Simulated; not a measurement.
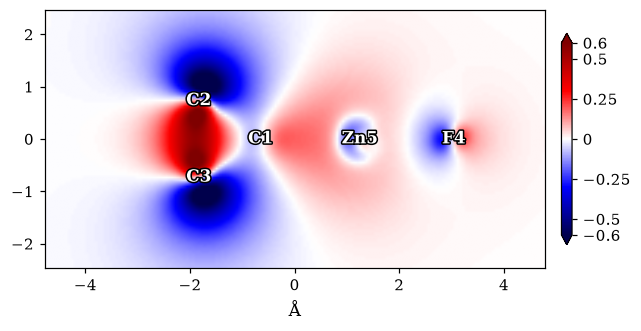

C$_{3}$FZn (charge −1). The HOMO−1 on the molecular plane (values in Å⁻³ᐟ²; the overall sign is arbitrary).

Geometry: PBE0-D3(BJ)/def2-SVPD.

Computed with isolated molecule in a Gaussian basis; Kohn-Sham density functional theory, functional PBE0.

```xyz
5

C    -0.1257   -0.3916   -0.7372
C     1.1037   -1.0367   -0.6583
C     0.8770    0.0790   -1.5779
F    -3.6039   -0.1179    0.4521
Zn   -1.9047   -0.2521   -0.1295
```

Where does this orbital lie, and at what energy?

Answer. It lies mainly on C2 (about 40 %), C3 (about 40 %), C1 (about 10 %) and Zn5 (about 10 %); it is symmetric in the molecular plane (an in-plane orbital: σ, lone-pair or in-plane π type). Its energy is −1.14 eV.

Time and hardware: the run behind this (5 atoms in its input) needed 5.7 s of wall time on 2 threads of Arm Neoverse V2. The host was shared with other jobs. The program was a development build.
